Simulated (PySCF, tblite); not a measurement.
# FeN3H6 (sextet): changes of charge, part 2 of 3

tblite 0.8.0 and PySCF 2.14.0. Atoms count from 0.

## Step 9: Optimising the geometry at PBE0-D3(BJ)/ma-def2-SVP

This step treats FeN₃H₆− (quintet).

Job settings and geometry (Å):

```
{"job": {"xc": "PBE0", "basis": "ma-def2-SVP", "d3": "d3bj", "grid": 1, "kind": "geom"}, "charge": -1, "multiplicity": 5}
Fe     0.075190     0.043888    -0.758598
N      1.980728     0.002528     0.148251
H      2.394707    -0.825128     0.581232
H      2.382341     0.783015     0.671275
N     -0.988054     1.714462    -0.024336
H     -0.560598     2.477162     0.504347
H     -1.947287     1.679797     0.325619
N     -0.972102    -1.714503    -0.226921
H     -0.534605    -2.524233     0.217047
H     -1.929352    -1.722974     0.130485
```

Standard output:

```text
step   0  E = -1430.91751948  max force = 0.066459
step   1  E = -1430.94362762  max force = 0.035209
step   2  E = -1430.95163128  max force = 0.019404
step   3  E = -1430.95776657  max force = 0.006655
step   4  E = -1430.95908836  max force = 0.001183
step   5  E = -1430.95914463  max force = 0.000656
step   6  E = -1430.95915638  max force = 0.000538
step   7  E = -1430.95917856  max force = 0.000618
step   8  E = -1430.95920164  max force = 0.000945
step   9  E = -1430.95923737  max force = 0.001139
step  10  E = -1430.95926802  max force = 0.000838
step  11  E = -1430.95928570  max force = 0.000306
step  12  E = -1430.95928883  max force = 0.000143
optimisation converged
```

It took 3.4 min on 1 thread of Arm Neoverse V1, shared host; peak memory 0.52 GiB.

Step by step:

```
step  energy from step 0 (eV)  largest force component (eV/Å)
   0                   0.0000                          3.4175
   1                  -0.7104                          1.8105
   2                  -0.9282                          0.9978
   3                  -1.0952                          0.3422
   4                  -1.1311                          0.0608
   5                  -1.1327                          0.0337
   6                  -1.1330                          0.0277
   7                  -1.1336                          0.0318
   8                  -1.1342                          0.0486
   9                  -1.1352                          0.0586
  10                  -1.1360                          0.0431
  11                  -1.1365                          0.0157
  12                  -1.1366                          0.0074
```

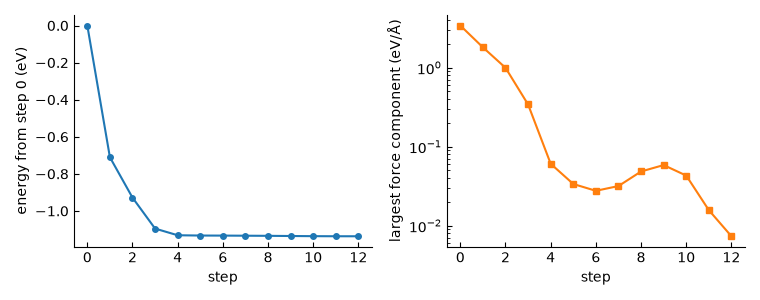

Energy and largest force along the relaxation.

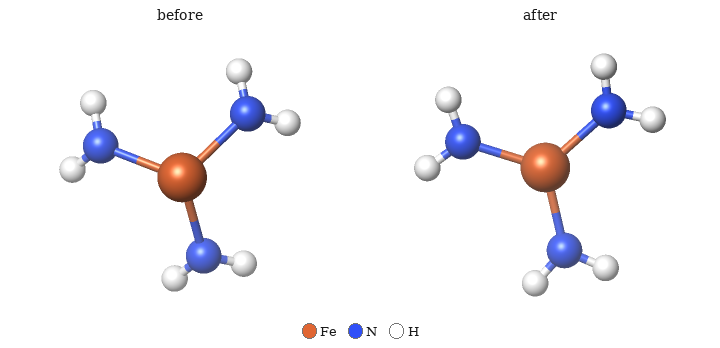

Before and after, at one scale.

Distances of close pairs at the start and the end, largest changes first:

```
  bond  before (Å)  after (Å)  change (Å)
Fe0–N7       2.115      1.959      -0.155
Fe0–N4       2.112      1.959      -0.153
Fe0–N1       2.111      1.959      -0.152
 N7–H8       1.022      1.016      -0.005
 N7–H9       1.022      1.016      -0.005
 N1–H3       1.022      1.016      -0.005
 N4–H5       1.022      1.016      -0.005
 N4–H6       1.022      1.016      -0.005
```

The end geometry stands in the next job.

```
                         at the end point                value
  point group (found at 0.08 Å tolerance)                  D3h
rotational constants (GHz, main isotopes)  4.952, 4.917, 2.467
                                     ⟨S²⟩                6.026
```

## Step 10: Single point (FeN₃H₆ (sextet)): B3LYP-D3(BJ)/ma-def2-SVP

Geometry: PBE0-D3(BJ)/ma-def2-SVP, that of another charge or spin state.

Job settings and geometry (Å):

```
{"job": {"kind": "sp", "xc": "B3LYP", "basis": "ma-def2-SVP", "d3": "d3bj", "grid": 2}, "charge": 0, "multiplicity": 6}
Fe    -0.005625    -0.005139     0.149150
N      1.947184     0.000915     0.306512
H      2.544719    -0.821417     0.311752
H      2.537143     0.817745     0.439948
N     -1.004977     1.679457     0.171965
H     -0.609390     2.610773     0.268222
H     -2.015663     1.772378     0.116631
N     -0.967121    -1.701700    -0.038622
H     -0.551081    -2.629095    -0.040232
H     -1.974792    -1.810391    -0.115914
```

Standard output:

```text
coarse grid: 37648 points
cycle   1  E = -1417.7550159633  dE =  1.226e+01  |g| = 3.280e+00  |ddm| = 2.470e+01
cycle   2  E = -1382.2029141629  dE =  3.555e+01  |g| = 6.634e+00  |ddm| = 4.199e+01
cycle   3  E = -1420.3666683365  dE = -3.816e+01  |g| = 4.062e+00  |ddm| = 3.743e+01
cycle   4  E = -1424.7906882146  dE = -4.424e+00  |g| = 3.624e+00  |ddm| = 3.149e+00
cycle   5  E = -1424.0138317645  dE =  7.769e-01  |g| = 3.750e+00  |ddm| = 7.757e-01
cycle   6  E = -1423.9469497035  dE =  6.688e-02  |g| = 3.759e+00  |ddm| = 5.021e-02
cycle   7  E = -1424.1444136943  dE = -1.975e-01  |g| = 3.732e+00  |ddm| = 2.744e-01
cycle   8  E = -1424.2976768153  dE = -1.533e-01  |g| = 3.723e+00  |ddm| = 1.120e+00
cycle   9  E = -1425.2668674989  dE = -9.692e-01  |g| = 3.554e+00  |ddm| = 1.218e+00
cycle  10  E = -1358.5362346284  dE =  6.673e+01  |g| = 6.596e+00  |ddm| = 3.841e+01
cycle  11  E = -1427.9981574939  dE = -6.946e+01  |g| = 2.786e+00  |ddm| = 3.852e+01
cycle  12  E = -1429.1093135533  dE = -1.111e+00  |g| = 2.332e+00  |ddm| = 1.467e+00
cycle  13  E = -1431.1475570078  dE = -2.038e+00  |g| = 7.497e-01  |ddm| = 1.879e+00
cycle  14  E = -1431.2603779873  dE = -1.128e-01  |g| = 4.741e-01  |ddm| = 9.729e-01
cycle  15  E = -1431.3407961216  dE = -8.042e-02  |g| = 2.456e-01  |ddm| = 4.228e-01
cycle  16  E = -1431.3647302483  dE = -2.393e-02  |g| = 9.029e-02  |ddm| = 2.883e-01
cycle  17  E = -1431.3660105536  dE = -1.280e-03  |g| = 6.469e-02  |ddm| = 1.284e-01
cycle  18  E = -1431.3675171504  dE = -1.507e-03  |g| = 3.394e-02  |ddm| = 5.612e-02
cycle  19  E = -1431.3679889555  dE = -4.718e-04  |g| = 4.153e-03  |ddm| = 3.105e-02
cycle  20  E = -1431.3679998813  dE = -1.093e-05  |g| = 1.381e-03  |ddm| = 5.104e-03
cycle  21  E = -1431.3680028381  dE = -2.957e-06  |g| = 7.381e-04  |ddm| = 3.745e-03
final grid: 78464 points
cycle  22  E = -1431.3679779551  dE =  1.530e-06  |g| = 2.321e-03  |ddm| = 3.366e-03
cycle  23  E = -1431.3679365898  dE =  4.137e-05  |g| = 1.025e-02  |ddm| = 1.069e-02
cycle  24  E = -1431.3679803550  dE = -4.377e-05  |g| = 6.614e-04  |ddm| = 8.560e-03
cycle  25  E = -1431.3679805627  dE = -2.077e-07  |g| = 1.590e-04  |ddm| = 4.692e-04
cycle  26  E = -1431.3679806399  dE = -7.727e-08  |g| = 1.792e-04  |ddm| = 6.994e-04
cycle  27  E = -1431.3679806857  dE = -4.574e-08  |g| = 2.174e-05  |ddm| = 7.212e-04
cycle  28  E = -1431.3679806860  dE = -3.379e-10  |g| = 7.111e-06  |ddm| = 4.891e-05
converged SCF energy = -1431.3679806860
```

Run time: 70 s. Hardware: 1 thread of Arm Neoverse V1, shared host; peak memory 0.58 GiB.

## Step 11: Single point (FeN₃H₆− (quintet)): B3LYP-D3(BJ)/ma-def2-SVP

Geometry: PBE0-D3(BJ)/ma-def2-SVP.

Settings changed since step 10:

```diff
@@ -1,2 +1,2 @@
-{"job": {"kind": "sp", "xc": "B3LYP", "basis": "ma-def2-SVP", "d3": "d3bj", "grid": 2}, "charge": 0, "multiplicity": 6}
+{"job": {"kind": "sp", "xc": "B3LYP", "basis": "ma-def2-SVP", "d3": "d3bj", "grid": 2}, "charge": -1, "multiplicity": 5}
 Fe    -0.005625    -0.005139     0.149150
```

Standard output:

```text
coarse grid: 37648 points
cycle   1  E = -1417.9038864361  dE =  1.211e+01  |g| = 3.285e+00  |ddm| = 2.473e+01
cycle   2  E = -1378.6608716156  dE =  3.924e+01  |g| = 6.855e+00  |ddm| = 4.242e+01
cycle   3  E = -1420.1630275235  dE = -4.150e+01  |g| = 4.069e+00  |ddm| = 3.738e+01
cycle   4  E = -1424.8782327410  dE = -4.715e+00  |g| = 3.594e+00  |ddm| = 4.391e+00
cycle   5  E = -1424.6305933169  dE =  2.476e-01  |g| = 3.639e+00  |ddm| = 1.730e+00
cycle   6  E = -1424.5041415966  dE =  1.265e-01  |g| = 3.664e+00  |ddm| = 1.575e+00
cycle   7  E = -1424.5594307178  dE = -5.529e-02  |g| = 3.655e+00  |ddm| = 1.393e-01
cycle   8  E = -1424.4234856234  dE =  1.359e-01  |g| = 3.677e+00  |ddm| = 2.691e-01
cycle   9  E = -1424.4122080731  dE =  1.128e-02  |g| = 3.681e+00  |ddm| = 2.185e-01
cycle  10  E = -1359.2650447937  dE =  6.515e+01  |g| = 6.643e+00  |ddm| = 6.054e+01
cycle  11  E = -1424.5287963392  dE = -6.526e+01  |g| = 3.673e+00  |ddm| = 6.049e+01
cycle  12  E = -1424.9038233997  dE = -3.750e-01  |g| = 3.599e+00  |ddm| = 6.338e-01
cycle  13  E = -1425.1678741599  dE = -2.641e-01  |g| = 3.559e+00  |ddm| = 6.757e-01
cycle  14  E = -1425.4154216398  dE = -2.475e-01  |g| = 3.501e+00  |ddm| = 1.034e+00
cycle  15  E = -1426.3555016572  dE = -9.401e-01  |g| = 3.282e+00  |ddm| = 4.750e-01
cycle  16  E = -1427.6868497859  dE = -1.331e+00  |g| = 2.912e+00  |ddm| = 9.731e-01
cycle  17  E = -1429.5669352243  dE = -1.880e+00  |g| = 2.001e+00  |ddm| = 1.068e+00
cycle  18  E = -1430.7563834128  dE = -1.189e+00  |g| = 1.050e+00  |ddm| = 1.512e+00
cycle  19  E = -1422.0328783659  dE =  8.724e+00  |g| = 3.546e+00  |ddm| = 3.883e+01
cycle  20  E = -1430.6293276820  dE = -8.596e+00  |g| = 1.143e+00  |ddm| = 3.901e+01
cycle  21  E = -1431.3686458059  dE = -7.393e-01  |g| = 3.048e-01  |ddm| = 1.462e+00
cycle  22  E = -1431.4032775497  dE = -3.463e-02  |g| = 2.026e-01  |ddm| = 4.264e-01
cycle  23  E = -1431.4178903756  dE = -1.461e-02  |g| = 9.380e-02  |ddm| = 1.620e-01
cycle  24  E = -1431.4197042000  dE = -1.814e-03  |g| = 8.044e-02  |ddm| = 1.493e-01
cycle  25  E = -1431.4224463571  dE = -2.742e-03  |g| = 2.765e-02  |ddm| = 1.017e-01
cycle  26  E = -1431.4229976278  dE = -5.513e-04  |g| = 5.433e-03  |ddm| = 1.034e-01
cycle  27  E = -1431.4230515622  dE = -5.393e-05  |g| = 3.451e-03  |ddm| = 1.922e-02
cycle  28  E = -1431.4231145638  dE = -6.300e-05  |g| = 2.462e-03  |ddm| = 2.786e-02
cycle  29  E = -1431.4231974297  dE = -8.287e-05  |g| = 1.594e-03  |ddm| = 5.619e-02
cycle  30  E = -1431.4232230389  dE = -2.561e-05  |g| = 6.959e-04  |ddm| = 3.523e-02
final grid: 78464 points
cycle  31  E = -1431.4231995172  dE = -1.703e-06  |g| = 7.147e-04  |ddm| = 6.371e-03
cycle  32  E = -1431.4232001034  dE = -5.862e-07  |g| = 1.298e-03  |ddm| = 4.110e-03
cycle  33  E = -1431.4232010150  dE = -9.116e-07  |g| = 3.788e-04  |ddm| = 2.843e-03
cycle  34  E = -1431.4232016648  dE = -6.498e-07  |g| = 3.569e-04  |ddm| = 2.541e-03
cycle  35  E = -1431.4232027991  dE = -1.134e-06  |g| = 2.252e-04  |ddm| = 6.011e-03
cycle  36  E = -1431.4232033040  dE = -5.050e-07  |g| = 8.755e-05  |ddm| = 5.281e-03
cycle  37  E = -1431.4232033845  dE = -8.050e-08  |g| = 6.462e-05  |ddm| = 2.456e-03
cycle  38  E = -1431.4232033903  dE = -5.782e-09  |g| = 2.077e-05  |ddm| = 3.849e-04
converged SCF energy = -1431.4232033903
```

Run time: 97 s. Hardware: 1 thread of Arm Neoverse V1, shared host; peak memory 0.57 GiB.

## Step 12: Single point (FeN3H6 (sextet)): B3LYP-D3(BJ)/ma-def2-SVP in acetonitrile

Geometry: PBE0-D3(BJ)/ma-def2-SVP.

Job settings and geometry (Å):

```
{"job": {"kind": "sp", "xc": "B3LYP", "basis": "ma-def2-SVP", "d3": "d3bj", "grid": 2, "solvent": "acetonitrile"}, "charge": 0, "multiplicity": 6}
Fe     0.004488     0.001880    -0.004251
N      1.863467    -0.004400     0.176507
H      2.455260    -0.831374     0.183074
H      2.449860     0.820273     0.277698
N     -0.934648     1.616211     0.002035
H     -0.523336     2.541807     0.092284
H     -1.942631     1.712049    -0.092488
N     -0.922116    -1.609224    -0.186183
H     -0.502932    -2.535602    -0.203207
H     -1.929404    -1.702277    -0.290515
```

Standard output:

```text
final grid: 78464 points
cycle   1  E = -1431.3834856993  dE = -4.675e-04  |g| = 1.423e-02  |ddm| = 1.328e-01
cycle   2  E = -1431.3827539165  dE =  7.318e-04  |g| = 4.516e-02  |ddm| = 7.283e-02
cycle   3  E = -1431.3835773566  dE = -8.234e-04  |g| = 8.117e-03  |ddm| = 4.999e-02
cycle   4  E = -1431.3836020435  dE = -2.469e-05  |g| = 3.260e-03  |ddm| = 7.705e-03
cycle   5  E = -1431.3836064296  dE = -4.386e-06  |g| = 6.660e-04  |ddm| = 4.005e-03
cycle   6  E = -1431.3836066447  dE = -2.151e-07  |g| = 2.371e-04  |ddm| = 1.113e-03
cycle   7  E = -1431.3836066716  dE = -2.697e-08  |g| = 1.159e-04  |ddm| = 4.488e-04
cycle   8  E = -1431.3836066775  dE = -5.821e-09  |g| = 3.937e-05  |ddm| = 1.286e-04
converged SCF energy = -1431.3836066775
```

Run time: 5.3 s. Hardware: 1 thread of Arm Neoverse V1, shared host; peak memory 0.6 GiB.

## Step 13: Single point (FeN3H6− (quintet)): B3LYP-D3(BJ)/ma-def2-SVP in acetonitrile

Geometry: PBE0-D3(BJ)/ma-def2-SVP.

Job settings and geometry (Å):

```
{"job": {"kind": "sp", "xc": "B3LYP", "basis": "ma-def2-SVP", "d3": "d3bj", "grid": 2, "solvent": "acetonitrile"}, "charge": -1, "multiplicity": 5}
Fe    -0.005625    -0.005139     0.149150
N      1.947184     0.000915     0.306512
H      2.544719    -0.821417     0.311752
H      2.537143     0.817745     0.439948
N     -1.004977     1.679457     0.171965
H     -0.609390     2.610773     0.268222
H     -2.015663     1.772378     0.116631
N     -0.967121    -1.701700    -0.038622
H     -0.551081    -2.629095    -0.040232
H     -1.974792    -1.810391    -0.115914
```

Standard output:

```text
final grid: 78464 points
cycle   1  E = -1431.5174430438  dE = -1.693e-03  |g| = 4.224e-02  |ddm| = 3.828e-01
cycle   2  E = -1431.5148517512  dE =  2.591e-03  |g| = 9.041e-02  |ddm| = 3.392e-01
cycle   3  E = -1431.5183825720  dE = -3.531e-03  |g| = 1.230e-02  |ddm| = 2.224e-01
cycle   4  E = -1431.5184331183  dE = -5.055e-05  |g| = 5.484e-03  |ddm| = 1.572e-02
cycle   5  E = -1431.5184466900  dE = -1.357e-05  |g| = 5.429e-04  |ddm| = 1.040e-02
cycle   6  E = -1431.5184468496  dE = -1.597e-07  |g| = 3.776e-05  |ddm| = 1.169e-03
cycle   7  E = -1431.5184468525  dE = -2.858e-09  |g| = 1.903e-05  |ddm| = 3.367e-04
converged SCF energy = -1431.5184468525
```

Wall time 4.8 s (1 thread of Arm Neoverse V1, shared host); peak memory 0.6 GiB.

## Step 14: Single point (FeN3H6−): B3LYP-D3(BJ)/ma-def2-SVP

Geometry: PBE0-D3(BJ)/ma-def2-SVP, that of another charge or spin state.

Job settings and geometry (Å):

```
{"job": {"kind": "sp", "xc": "B3LYP", "basis": "ma-def2-SVP", "d3": "d3bj", "grid": 2}, "charge": -1, "multiplicity": 7}
Fe     0.004488     0.001880    -0.004251
N      1.863467    -0.004400     0.176507
H      2.455260    -0.831374     0.183074
H      2.449860     0.820273     0.277698
N     -0.934648     1.616211     0.002035
H     -0.523336     2.541807     0.092284
H     -1.942631     1.712049    -0.092488
N     -0.922116    -1.609224    -0.186183
H     -0.502932    -2.535602    -0.203207
H     -1.929404    -1.702277    -0.290515
```

Standard output:

```text
coarse grid: 37648 points
cycle   1  E = -1418.1112236716  dE =  1.199e+01  |g| = 3.337e+00  |ddm| = 4.378e+01
cycle   2  E = -1386.7904416111  dE =  3.132e+01  |g| = 6.674e+00  |ddm| = 5.046e+01
cycle   3  E = -1419.5479225737  dE = -3.276e+01  |g| = 4.176e+00  |ddm| = 4.085e+01
cycle   4  E = -1424.4466588432  dE = -4.899e+00  |g| = 3.732e+00  |ddm| = 8.330e+00
cycle   5  E = -1423.4447321755  dE =  1.002e+00  |g| = 3.883e+00  |ddm| = 7.022e-01
cycle   6  E = -1423.3664987645  dE =  7.823e-02  |g| = 3.893e+00  |ddm| = 2.411e-01
cycle   7  E = -1423.3252549726  dE =  4.124e-02  |g| = 3.898e+00  |ddm| = 5.298e-01
cycle   8  E = -1423.3664456057  dE = -4.119e-02  |g| = 3.893e+00  |ddm| = 2.621e-01
cycle   9  E = -1423.2838048435  dE =  8.264e-02  |g| = 3.902e+00  |ddm| = 9.354e-02
cycle  10  E = -1359.0916353727  dE =  6.419e+01  |g| = 6.865e+00  |ddm| = 9.160e+01
cycle  11  E = -1423.6920478844  dE = -6.460e+01  |g| = 3.856e+00  |ddm| = 9.175e+01
cycle  12  E = -1424.0792871152  dE = -3.872e-01  |g| = 3.808e+00  |ddm| = 9.981e-01
cycle  13  E = -1423.2429987307  dE =  8.363e-01  |g| = 3.934e+00  |ddm| = 2.143e+00
cycle  14  E = -1424.3092258791  dE = -1.066e+00  |g| = 3.762e+00  |ddm| = 1.217e+00
cycle  15  E = -1424.3155633279  dE = -6.337e-03  |g| = 3.774e+00  |ddm| = 1.117e+00
cycle  16  E = -1424.7002697686  dE = -3.847e-01  |g| = 3.708e+00  |ddm| = 8.044e-01
cycle  17  E = -1424.7159797761  dE = -1.571e-02  |g| = 3.705e+00  |ddm| = 4.452e-02
cycle  18  E = -1424.5861779142  dE =  1.298e-01  |g| = 3.730e+00  |ddm| = 1.974e+00
cycle  19  E = -1412.0139254694  dE =  1.257e+01  |g| = 4.986e+00  |ddm| = 1.112e+02
cycle  20  E = -1427.8784764152  dE = -1.586e+01  |g| = 2.808e+00  |ddm| = 1.115e+02
cycle  21  E = -1431.1022649480  dE = -3.224e+00  |g| = 6.059e-01  |ddm| = 3.957e+00
cycle  22  E = -1431.0728967888  dE =  2.937e-02  |g| = 7.618e-01  |ddm| = 4.531e+00
cycle  23  E = -1431.3373835779  dE = -2.645e-01  |g| = 2.623e-01  |ddm| = 2.110e+00
cycle  24  E = -1431.3528711074  dE = -1.549e-02  |g| = 1.974e-01  |ddm| = 5.974e-01
cycle  25  E = -1431.3685311656  dE = -1.566e-02  |g| = 3.291e-02  |ddm| = 5.159e-01
cycle  26  E = -1431.3691707004  dE = -6.395e-04  |g| = 1.783e-02  |ddm| = 2.351e-01
cycle  27  E = -1431.3693157148  dE = -1.450e-04  |g| = 8.308e-03  |ddm| = 9.350e-02
cycle  28  E = -1431.3693495769  dE = -3.386e-05  |g| = 3.829e-03  |ddm| = 3.672e-02
cycle  29  E = -1431.3693672633  dE = -1.769e-05  |g| = 2.099e-03  |ddm| = 5.194e-02
cycle  30  E = -1431.3693718578  dE = -4.595e-06  |g| = 7.135e-04  |ddm| = 2.648e-02
final grid: 78464 points
cycle  31  E = -1431.3695260630  dE =  4.471e-07  |g| = 1.992e-03  |ddm| = 5.009e-02
cycle  32  E = -1431.3695029610  dE =  2.310e-05  |g| = 7.826e-03  |ddm| = 1.622e-02
cycle  33  E = -1431.3695278660  dE = -2.490e-05  |g| = 5.940e-04  |ddm| = 8.777e-03
cycle  34  E = -1431.3695280346  dE = -1.686e-07  |g| = 1.267e-04  |ddm| = 2.351e-03
cycle  35  E = -1431.3695280890  dE = -5.439e-08  |g| = 8.264e-05  |ddm| = 7.430e-03
cycle  36  E = -1431.3695281007  dE = -1.177e-08  |g| = 3.364e-05  |ddm| = 3.060e-03
cycle  37  E = -1431.3695281018  dE = -1.057e-09  |g| = 1.041e-05  |ddm| = 4.245e-04
converged SCF energy = -1431.3695281018
```

Wall time 94 s (1 thread of Arm Neoverse V1, shared host); peak memory 0.6 GiB.

## Step 15: Changes of charge: B3LYP-D3(BJ)/ma-def2-SVP

This step combines the energies above: geometries from PBE0-D3(BJ)/ma-def2-SVP, zero-point and thermal terms from GFN2-xTB.

Settings changed since step 14:

```diff
@@ -1,2 +1,2 @@
-{"job": {"kind": "sp", "xc": "B3LYP", "basis": "ma-def2-SVP", "d3": "d3bj", "grid": 2}, "charge": -1, "multiplicity": 7}
+{"job": {"kind": "rx", "dirs": [-1], "deep": 3, "geom": {"xc": "PBE0", "basis": "ma-def2-SVP", "d3": "d3bj", "grid": 1}, "level": {"xc": "B3LYP", "basis": "ma-def2-SVP", "d3": "d3bj", "solvents": ["acetonitrile"]}}, "charge": 0, "multiplicity": 6}
 Fe     0.004488     0.001880    -0.004251
```

Output (the driver's rows laid out field by field):

```text
ionisation and electron attachment, B3LYP-D3(BJ)/ma-def2-SVP // PBE0-D3(BJ)/ma-def2-SVP

row 1
  change                  reduction
  charge                  -1
  multiplicity            5
  vertical_ev             1.1137
  vertical_s2             6.038
  formula                 FeH6N3
  kept                    yes
  pieces                  1
  point_group             D3h
  adiabatic_electronic_ev 1.3389
  adiabatic_ev            1.4418
  free_energy_ev          1.5095
  s2                      6.027
  bonds_moved             0 7 1.867 1.959; 0 1 1.868 1.959; 0 4 1.868 1.959
  spin_on                 0 Fe 3.603; 7 N 0.124; 4 N 0.123; 1 N 0.123
  charge_moved            0 Fe -0.35; 7 N -0.127; 4 N -0.127; 1 N -0.127
  vertical_back_ev        1.5027
  relaxation_parent_ev    0.1638
  relaxation_ion_ev       0.2252
  reorganisation_ev       0.389
  solution                solvent acetonitrile, absolute_potential_v 3.8398, solvation_parent_kj -25.22, solvation_ion_kj -250.06

row 2
  change                  reduction
  charge                  -1
  multiplicity            7
  vertical_ev             -0.1217
  vertical_s2             12.013
  not_relaxed             yes
```

Wall time 13 min (1 thread of Arm Neoverse V1, shared host); peak memory 0.6 GiB.

Energy taken up on oxidation, or given off on reduction (eV; adiabatic with zero-point energy):

```
                    change                 product  vertical  adiabatic  free energy  reorganisation  ⟨S²⟩
reduction (multiplicity 5)  FeH6N3, multiplicity 5      1.11       1.44         1.51            0.39  6.03
reduction (multiplicity 7)                       –     -0.12          –            –               –     –
```

On reduction to multiplicity 5 charge changes most on Fe0 (-0.35 e), N7 (-0.13 e), N4 (-0.13 e); the spin sits on Fe0 (3.60), N7 (0.12), N4 (0.12); the bond Fe0–N7 goes from 1.867 to 1.959 Å; the absolute potential is 3.84 V in acetonitrile.

(Part 2 of 3 ends here.)
